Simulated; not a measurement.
# Run report: Ta, atomic calculation

- system: the neutral tantalum atom in the configuration [Xe] 4f13 5d3 6s1 6p2 (high spin).
- method: scalar-relativistic Kohn-Sham, SCAN, spin-polarised, spherical densities, finite nucleus (the in-house radial solver)

### The input
```
Z 73
configuration [Xe] 4f13 5d3 6s1 6p2
relativity scalar-relativistic
functional scan,scan
spin polarised
nucleus finite rms 5.3507 fm
c 137.035999084
```

Energies in input and log are in hartree, lengths in bohr (the nuclear radius in fm).

Hardware: 1 CPU thread, shared host.

### Log
```
1s      1   1.0000       -2478.70581644
2s      1   1.0000        -427.27585480
2p      1   3.0000        -374.38765079
3s      1   1.0000         -98.77361176
3p      1   3.0000         -82.94256490
3d      1   5.0000         -64.43716732
4s      1   1.0000         -20.79190522
4p      1   3.0000         -15.56261091
4d      1   5.0000          -8.84870544
4f      1   7.0000          -1.44430077
5s      1   1.0000          -3.07512016
5p      1   3.0000          -1.78504414
5d      1   3.0000          -0.35453198
6s      1   1.0000          -0.34736054
6p      1   2.0000          -0.13077844
1s      2   1.0000       -2478.70425323
2s      2   1.0000        -427.26985859
2p      2   3.0000        -374.38182284
3s      2   1.0000         -98.74800193
3p      2   3.0000         -82.91509197
3d      2   5.0000         -64.41220161
4s      2   1.0000         -20.73423226
4p      2   3.0000         -15.50673497
4d      2   5.0000          -8.79134494
4f      2   6.0000          -1.37817765
5s      2   1.0000          -3.03086170
5p      2   3.0000          -1.72089440
5d      2   0.0000          -0.21176136
6s      2   0.0000          -0.16027064
6p      2   0.0000          -0.01465240
Etot -15603.540653567143
Ekin 17139.86056696345
Encl -38498.02381472341
Eh 6070.397697408653
Exc -315.7751032158319
err 5.361184135104063e-06
it 18
```

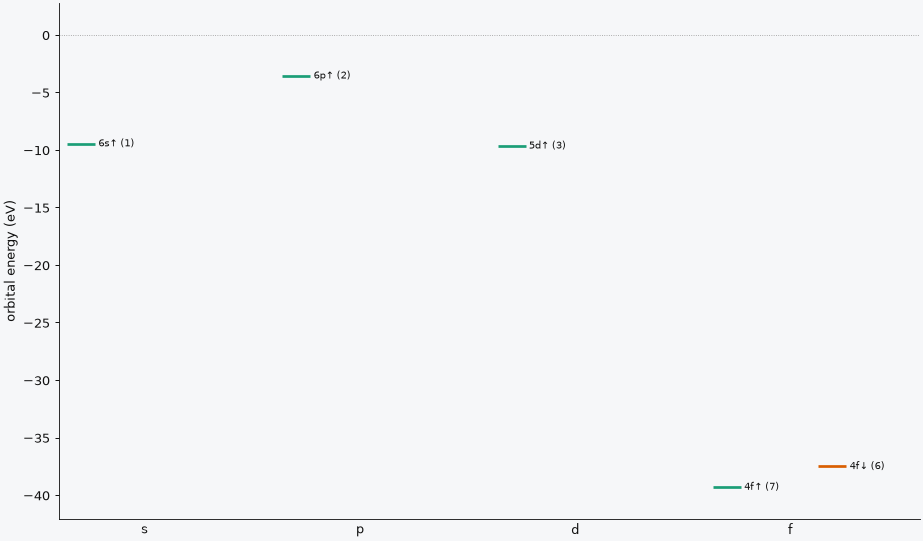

The outer levels are drawn by angular momentum (occupations in brackets, up spins at the left of each column and down spins at the right). The highest occupied level is 6p up at −3.56 eV. From the top down the occupied levels run 6p up (−3.56 eV), 6s up (−9.45 eV), 5d up (−9.65 eV), 4f down (−37.5 eV), 4f up (−39.3 eV). The largest exchange splitting (down less up) among the shells drawn in both spins is that of 4f, 1.80 eV.

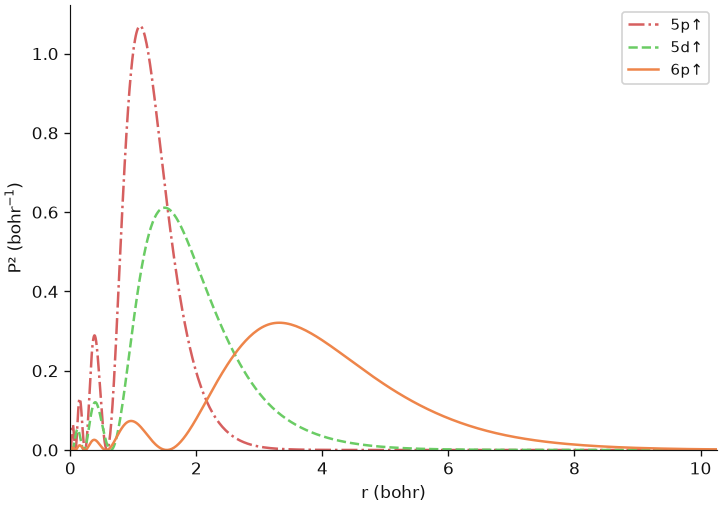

The radial probability densities P² of 5p up, 5d up and 6p up. 5p up: outer maximum at 1.11 bohr, ⟨r⟩ = 1.27 bohr, 3 nodes, eigenvalue −48.6 eV; 5d up: outer maximum at 1.50 bohr, ⟨r⟩ = 1.92 bohr, 2 nodes, eigenvalue −9.65 eV; 6p up: outer maximum at 3.30 bohr, ⟨r⟩ = 3.95 bohr, 4 nodes, eigenvalue −3.56 eV. The innermost lobes are too small to be seen at this scale.

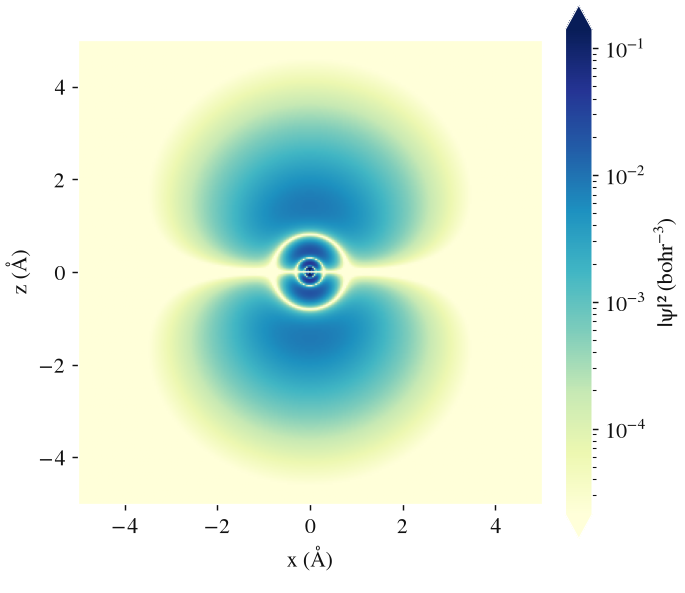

The 6p(z) orbital of up spin. The radial function comes from the spherical calculation and is multiplied by a real spherical harmonic; the overall sign is chosen so that the largest lobe of P(r) is positive; at the scalar-relativistic level it is the large component. In the xz plane through the nucleus, the colour gives |ψ|² on a logarithmic scale. (1 bohr = 0.529 Å.) It has the nodal plane xy and 4 radial nodes, at r = 0.0803, 0.233, 0.569 and 1.53 bohr. The outermost maximum of P² lies at 3.30 bohr, ⟨r⟩ = 3.95 bohr, 90 % of the charge lies within 5.89 bohr, and the eigenvalue is −3.56 eV, with 2 electrons in the shell for this spin.

### Key numbers

```
                       quantity                value
                        outcome            converged
                   total energy  −15603.5407 hartree
                 kinetic energy   17139.8606 hartree
        electron–nucleus energy  −38498.0238 hartree
                 Hartree energy    6070.3977 hartree
    exchange–correlation energy  −315.775103 hartree
radius at density 0.001 e/bohr³            5.21 bohr
                 SCF iterations                   18
```

The run behind this took 0.38 s of wall time on one thread (processor not recorded).
